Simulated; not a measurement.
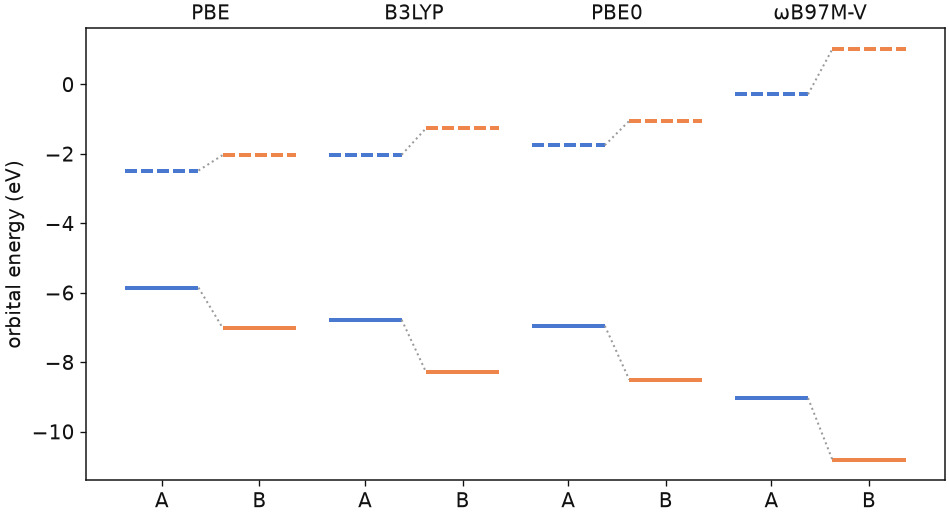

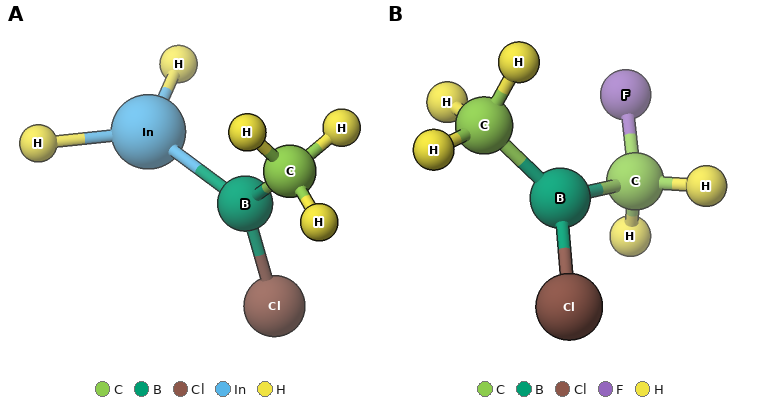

One change: A, CH₅BClIn (SMILES C[B](Cl)[InH2]), becomes B, C₂H₅BClF (SMILES CB(Cl)CF). InH₂ on B is replaced by CH₂F (bound through C). HOMO (solid) and LUMO (dashed) computed in def2-TZVPP at PBE0-D4/def2-TZVP geometries, both minima by their frequencies, gas phase. Empty levels above zero depend strongly on the basis.

**What does the change do to HOMO and LUMO?**

PBE: the HOMO falls by 1.17 eV, the LUMO rises by 0.45 eV, and the separation goes from 3.37 to 4.99 eV. B3LYP: the HOMO falls by 1.51 eV, the LUMO rises by 0.76 eV, and the separation goes from 4.75 to 7.02 eV. PBE0: the HOMO falls by 1.55 eV, the LUMO rises by 0.70 eV, and the separation goes from 5.20 to 7.45 eV. ωB97M-V: the HOMO falls by 1.78 eV, the LUMO rises by 1.31 eV, and the separation goes from 8.75 to 11.83 eV.

**Do the functionals agree on the effect?**

They agree on the direction for both levels; the HOMO shift lies between −1.78 and −1.17 eV and the LUMO shift between 0.45 and 1.31 eV, while the separations themselves differ by up to 6.8 eV between functionals.

Caveats: core potentials past krypton; spin-orbit coupling is left out, and with In it can shift these values; one conformer of each flexible molecule.
